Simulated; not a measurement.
# C₂H₄CuNO (Cu(CNMe)(OH)): what the fields show

The calculation's input:

```
crystal:
  periodic: [false, false, false]
  atoms:
    - {symbol: Cu, position_ang: [-0.018458, 0.068563, -2.162762]}
    - {symbol: C, position_ang: [-0.038748, 0.087289, -0.358568]}
    - {symbol: N, position_ang: [-0.044857, 0.084444, 0.809600]}
    - {symbol: C, position_ang: [-0.053475, 0.084448, 2.214175]}
    - {symbol: H, position_ang: [-0.568885, 0.981905, 2.586617]}
    - {symbol: H, position_ang: [0.977284, 0.080427, 2.598162]}
    - {symbol: H, position_ang: [-0.576785, -0.807771, 2.588289]}
    - {symbol: O, position_ang: [-0.024829, 0.106408, -3.939206]}
    - {symbol: H, position_ang: [0.348754, -0.685712, -4.336307]}
basis:
  gaussian: {orbitals: def2-TZVP, initial_orbitals: start.molden}
hamiltonian: {xc: pbe0, dispersion: d4}
scf: {omitted_lower_state_checks: [starts]}
output: {forces: true, orbitals: {seedname: orbitals}}
```

Run with:

```sh
dft run in.yaml --threads 4 --pin off --events-out ev --progress --plain --max-ram 3916MiB
```

Geometry: PBE0-D4/def2-SVP; not at a stationary point (largest force 1.1 eV/Å).

Level of theory: RKS PBE0-D4/def2-TZVP.

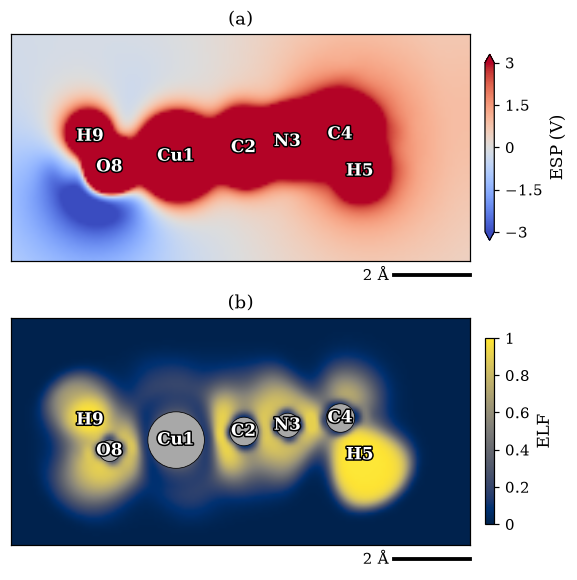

Figure 1. (a) molecular electrostatic potential; (b) ELF on the plane of atoms N3, C4 and H5. Grey discs cover the atomic cores in the ELF map.

Question: What does the map show?

Answer: Atoms in the plane: Cu, C, N, H and O. C–N (1.17 Å): the ELF peaks at about 0.85 between the atoms: a short, multiple covalent bond. Cu–O (1.78 Å): the ELF peaks at about 0.85 in the valence shell of O, 0.6 Å from its nucleus, and is about 0.20 at the midpoint. C–Cu (1.80 Å): the ELF peaks at about 0.95 in the valence shell of C, 0.6 Å from its nucleus, and is about 0.25 at the midpoint. O–H (0.96 Å): the ELF climbs to about 1 towards the hydrogen, as it does in any bond to H (an ordinary covalent bond to hydrogen). C–H (1.10 Å): the ELF climbs to about 1 towards the hydrogen; an ordinary covalent bond to hydrogen. In this plane, outside the dense part of the molecule, the potential is most negative (−3.7 V) near O8.

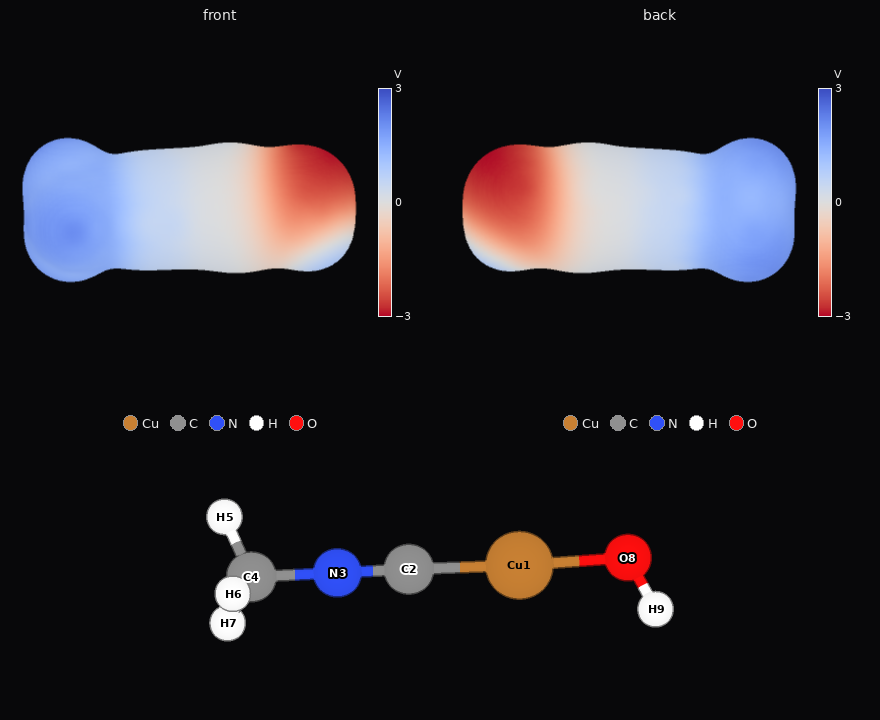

Figure 2. The molecular electrostatic potential painted on the density surface at 0.002 e/bohr³, seen from the front and from behind; the colour scale runs from red (negative) to blue (positive). The bare structure is drawn below in the same view.

Question: Describe the electrostatic potential map.

Answer: The most negative region (about −2.9 V) lies over O8, the most positive (about +2.0 V) over H5, H6 and H7. O8 is a likely acceptor of a hydrogen bond.

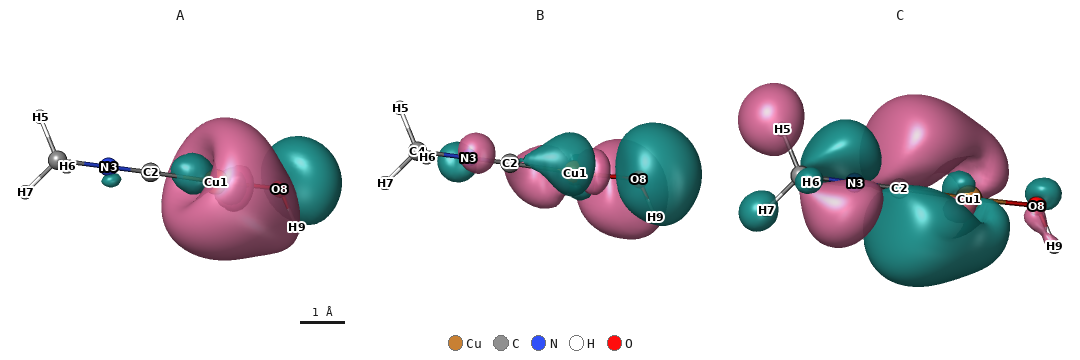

Figure 3. Three frontier orbitals at ±0.08 Å⁻³ᐟ² (teal and pink are the two phases), in no order.

Question: Which picture is the HOMO−1, the HOMO and the LUMO?

Answer: A is the HOMO−1 (−6.42 eV). By Hirshfeld shares it lies mainly on Cu1 (about 55 %) and O8 (about 35 %). B is the HOMO (−6.10 eV). By Hirshfeld shares it lies mainly on O8 (about 70 %) and Cu1 (about 20 %). C is the LUMO (−0.87 eV). By Hirshfeld shares it lies mainly on C2 (about 40 %), N3 (about 25 %) and Cu1 (about 20 %).

Question: What is the HOMO–LUMO gap?

Answer: 5.23 eV between the orbital energies.

Timing: the PBE0-D4/def2-TZVP single point behind this (9 atoms in its input) took 3.7 s of wall time on 4 threads of Arm Neoverse V1. The host was shared, so the time is rough. The program was a development build.
